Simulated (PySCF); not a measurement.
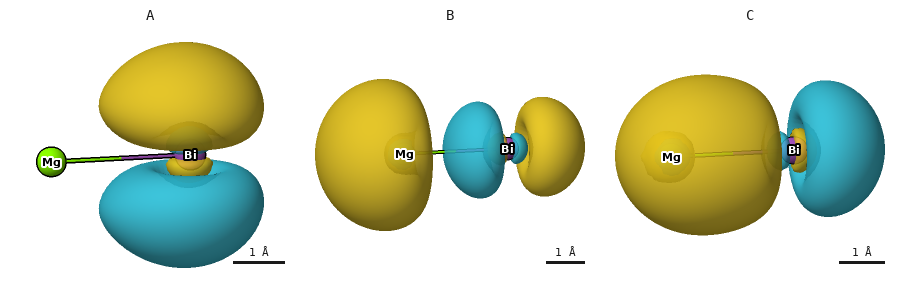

The picture shows: MgBi (charge +1, triplet). Three frontier α-spin orbitals, each drawn at the value that holds 80 % of its norm (yellow and cyan are the two phases), in no order; of a degenerate pair one member is drawn.

⟨S²⟩ = 2.06, above the pure value of 2.00; core potentials replace the inner electrons of Bi.

The calculation used PBE0/def2-SVP, non-relativistic Hamiltonian with scalar-relativistic core potentials where named, at a bond length of 2.847 Å in PySCF 2.14.0.

### Name the orbitals and rank them from lowest to highest energy.

Orbital C: σ, occupied in this spin, −12.24 eV; shared between the atoms (Mg 45 %, Bi 55 %).
Orbital A: π, occupied in this spin, −10.91 eV; mainly on Bi (95 %).
Orbital B: σ, empty in this spin, −8.05 eV; mainly on Mg (75 %).
